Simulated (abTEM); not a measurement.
# High-resolution microscope picture of CaSi₂ along [100]

CaSi₂ in the trigonal space group P3̄m1, with a = 3.904 Å and c = 4.920 Å. Simulated picture (abTEM, multislice) for a parallel beam of 300 keV electrons through 20 Å of crystal, with a spherical aberration of −15 µm and a 35 mrad aperture. Underfocus counts as positive. On the right, the intensity at the marked columns in five pictures at separate settings of the focus.

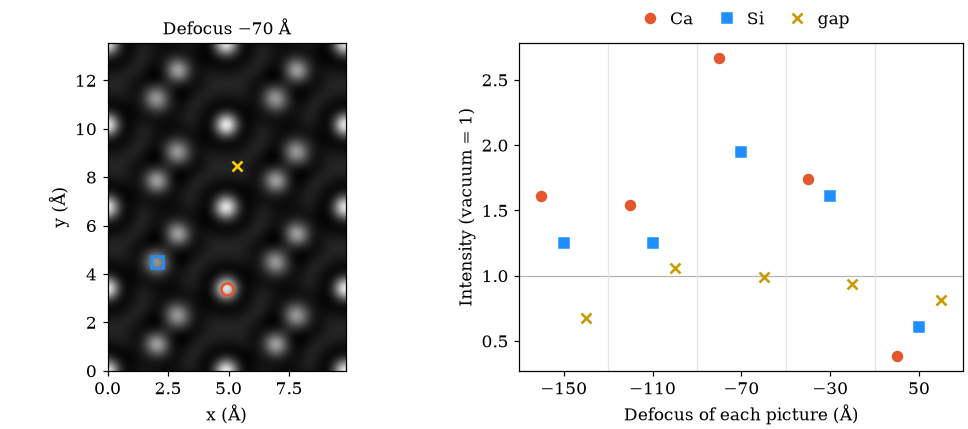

The Ca column is dark at a defocus of 50 Å (0.39 of the vacuum level) and bright at −70 Å (2.67). Whether atoms look dark or bright is a matter of focus, which is why such pictures are read beside a simulation. In the picture shown, the darkest of these places is the gap between the columns (0.99) and the brightest the Ca column (2.67). The structure is taken as given: this run doesn't tell whether it is the form that the compound takes at room conditions.

The run (abTEM, HRTEM image, CaSi2) took 13 s on 1 thread of Intel Xeon at 2.80GHz (Skylake/Cascade Lake), shared host.
